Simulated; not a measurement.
# K: which structure is lowest

2 trial structures of K are relaxed, then compared.

Method: DFT r2SCAN, scalar-relativistic, plane waves, PAW.

**1. Starting point**

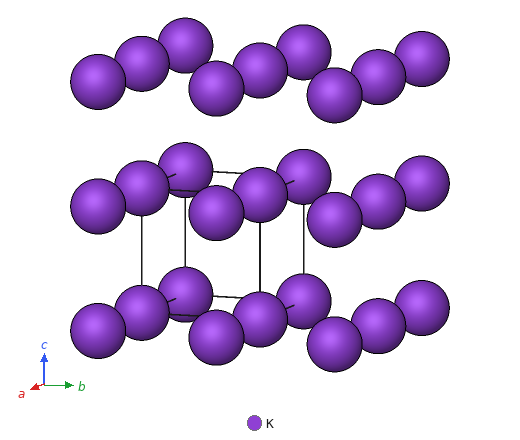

Start, viewed slightly off an axis; potassium purple. 2×2×2 cells are drawn. Atoms on the faces are drawn again on the opposite ones.

As a file:

```xyz
1
Lattice="4.3112 0.0000 0.0000 0.0000 4.3112 0.0000 0.0000 0.0000 4.3112" Properties=species:S:1:pos:R:3 pbc="T T T"
K     0.0000    0.0000    0.0000
```

This is candidate A: simple cubic type (Pm-3m, No. 221).

**2. Probe: one point at the start (candidate A)**

input.yaml reads:

```yaml
crystal:
  lattice:
    - [4.3112069062, 0.0, 0.0]
    - [0.0, 4.3112069062, 0.0]
    - [0.0, 0.0, 4.3112069062]
  atoms:
    - { symbol: K, position: [0.0, 0.0, 0.0] }
basis:
  ecutwfc: 500
kpoints:
  mp_grid: { grid: [4, 4, 4] }
hamiltonian:
  xc: r2scan
scf:
  occupations: { method: gaussian, width: 0.1 }
  lower_state_search: "off"
output:
  forces: true
  stress: true
  eigenvalues: true
```

Output, shortened:

```text
Warning: RAYON_NUM_THREADS=1 ignored (pool sized by the plan → 1); use --threads N
[...]
Pseudopotentials: kind: paw
Pseudopotential: K, paw, valence charge 9, recommended cutoff 500 eV (meta_gga), K.paw
Functional definition: r2SCAN
[...]
Crystal: 1 atoms, lattice volume = 80.130 Å³
Basis set: ecut = 500 eV, 2007 PW (Γ), exchange–correlation on 128×128×128 points (64 copies of the dense FFT grid, shifted against one another)
Bands: 9, of which v1, the nominal top of the filled ones, is band 5 counted from 1 (4 counted from 0)
Symmetry: 48 space group operations
Space group: Pm-3m (ITA 221), of the structure as read, at distance tolerance 4.3e-5 Å
k-points: 10 of 64
[...]
SCF iter   6: F=-1542.380104 eV  HF=-1542.380104 eV  |F-HF|=9.93e-10  |Δ(HF+E_count)|=   2.50e-9  Δρ=8.53e-7  dr2=8.31e-10  dr2_τ=4.80e-11  ethr=1.90e-10  ⟨swp⟩=3.6  Hψ=369  notcnv=0
[...]
SCF converged after 6 iterations
Free energy (F): -1542.380104 eV
[...]
E sigma→0 (E₀):  -1542.378544 eV
Entropy (-TS):   -0.003118 eV (-3.118 meV/atom)
Fermi energy:    1.675482 eV
[...]
--- Forces (eV/Å), atoms counted from 1 ---
  atom   1  K     -0.00000000    -0.00000000     0.00000000
[...]
--- Stress (GPa, compression-positive) ---
       -0.010247      -0.000000       0.000000
       -0.000000      -0.010247       0.000000
        0.000000       0.000000      -0.010247
  P = ⅓ Tr σ = -0.0102 GPa (-0.102 kbar)
--- Band table (eV; the first three rows and the last of 10) ---
  k-point 0: bands = ["-32.3271", "-14.9920", "-14.9920", "-14.9920", "-0.6733", "4.7307", "4.7307", "8.1190", "8.1190"]
[...]
```

Wall time 2.1 s (1 thread of an Arm CPU, shared host); peak memory 0.39 GiB.

From the probe: pressure 0.0 GPa, largest force 0.00 eV/Å, gap on this mesh none (metal). The gap decides the next run's mesh: 14×14×14 points.

**3. The relaxation (candidate A)**

Edit input.yaml of step 2 so:

```diff
@@ -10,3 +10,3 @@
 kpoints:
-  mp_grid: { grid: [4, 4, 4] }
+  mp_grid: { grid: [14, 14, 14] }
 hamiltonian:
@@ -15,3 +15,2 @@
   occupations: { method: gaussian, width: 0.1 }
-  lower_state_search: "off"
 output:
@@ -20 +19,6 @@
   eigenvalues: true
+relax:
+  adjacent_minimum: "off"
+  f_tol: 0.01
+  max_steps: 80
+  cell: { stress_tol: 0.05 }
```

Output, shortened:

```text
Warning: RAYON_NUM_THREADS=1 ignored (pool sized by the plan → 1); use --threads N
[...]
[... 3 set-up lines as earlier in the session ...]
[...]
Crystal: 1 atoms, lattice volume = 80.130 Å³
Basis set: ecut = 500 eV, 2007 PW (Γ), exchange–correlation on 128×128×128 points (64 copies of the dense FFT grid, shifted against one another)
[...]
  k-point 0: bands = ["-32.3329", "-14.9977", "-14.9977", "-14.9977", "-0.6697", "4.7298", "4.7298", "8.1126", "8.1126"]
[...]
--- Relaxed structure (1 steps of the walk, 1 accepted, 1 SCFs on fresh bases) ---
  F+E_penalty+E_count = -1542.37227990 eV   max|allowed force component| = 0.000e0 eV/Å   (the final SCF, on the basis selected at the relaxed cell)
  cell:  # Å, volume = 80.1303 Å³
    - [4.3112069062, 0.0, 0.0]
    - [0.0, 4.3112069062, 0.0]
    - [0.0, 0.0, 4.3112069062]
  atoms:
    - { symbol: K, position: [0.0, 0.0, 0.0] }
```

Run time: 24 s. Hardware: 1 thread of an Arm CPU, shared host; peak memory 0.54 GiB.

Step by step:

| step | E - E(step 1) (eV/cell) | largest force component (eV/Å) | pressure (GPa) | volume (Å³) |
| --- | --- | --- | --- | --- |
| 1 | 0.0000 | 0.0000 | -0.02 | 80.13 |
| 2 | 0.0000 | 0.0000 | -0.02 | 80.13 |

Step 1 is the start. Step 2 repeats the geometry before it on a plane-wave basis chosen anew for that cell, so its energy need not be comparable with the rows above.

|  | before | after | change |
| --- | --- | --- | --- |
| a (Å) | 4.311 | 4.311 | 0.0 % |
| b (Å) | 4.311 | 4.311 | 0.0 % |
| c (Å) | 4.311 | 4.311 | 0.0 % |
| volume (Å³/atom) | 80.13 | 80.13 | 0.0 % |
| shortest distance (Å) | 4.311 | 4.311 | 0.0 % |
| space group (0.01 Å) | Pm-3m | Pm-3m | same |

Forces and stress were held to the start's 48 operations: a distortion of lower symmetry was not tested.

**4. Candidate B: grey arsenic (A7) type (R-3m, No. 166)**

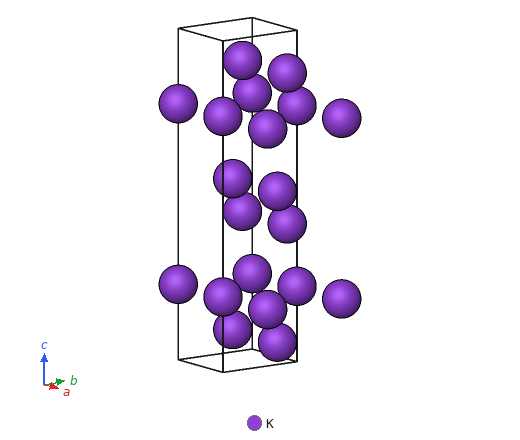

The start of candidate B, seen slightly off an axis (potassium purple); 2×1×1 cells, with atoms on the faces drawn twice.

```
K
1.0
     2.92029    1.68603    5.41532
    -2.92029    1.68603    5.41532
     0.00000   -3.37206    5.41532
K
2
Direct
  0.22754 0.22754 0.22754
  0.77246 0.77246 0.77246
```

**5. Quick check of gap, pressure and forces (candidate B)**

input.yaml reads:

```yaml
crystal:
  lattice:
    - [2.9202873343, 1.6860286786, 5.4153227392]
    - [-2.9202873343, 1.6860286786, 5.4153227392]
    - [0.0, -3.3720573571, 5.4153227392]
  atoms:
    - { symbol: K, position: [0.22754, 0.22754, 0.22754] }
    - { symbol: K, position: [0.77246, 0.77246, 0.77246] }
basis:
  ecutwfc: 500
kpoints:
  mp_grid: { grid: [6, 6, 6] }
hamiltonian:
  xc: r2scan
scf:
  occupations: { method: gaussian, width: 0.1 }
  lower_state_search: "off"
output:
  forces: true
  stress: true
  eigenvalues: true
```

Output, shortened:

```text
Warning: RAYON_NUM_THREADS=1 ignored (pool sized by the plan → 1); use --threads N
[...]
[... 3 set-up lines as earlier in the session ...]
[...]
Crystal: 2 atoms, lattice volume = 159.980 Å³
Basis set: ecut = 500 eV, 4111 PW (Γ), exchange–correlation on 192×192×192 points (64 copies of the dense FFT grid, shifted against one another)
[...]
  atom   1  K      0.00000000     0.00000000     0.34062792
  atom   2  K     -0.00000000    -0.00000000    -0.34062792
[...]
--- Stress (GPa, compression-positive) ---
        0.101719      -0.000000       0.000000
       -0.000000       0.101719      -0.000000
        0.000000      -0.000000       0.037839
  P = ⅓ Tr σ = 0.0804 GPa (0.804 kbar)
--- Band table (eV; the first three rows and the last of 32) ---
  k-point 0: bands = ["-32.4190", "-32.3971", "-15.1601", "-15.1601", "-15.1406", "-15.0734", "-15.0665", "-15.0665", "-0.6597", "3.6459", "4.1803", "4.1803", "4.7998"]
[...]
```

It took 13 s on 1 thread of an Arm CPU, shared host; peak memory 0.86 GiB.

From the probe: pressure 0.1 GPa, largest force 0.34 eV/Å, gap on this mesh none (metal). The gap decides the next run's mesh: 12×12×12 points.

(Part 1 of 3 ends here.)
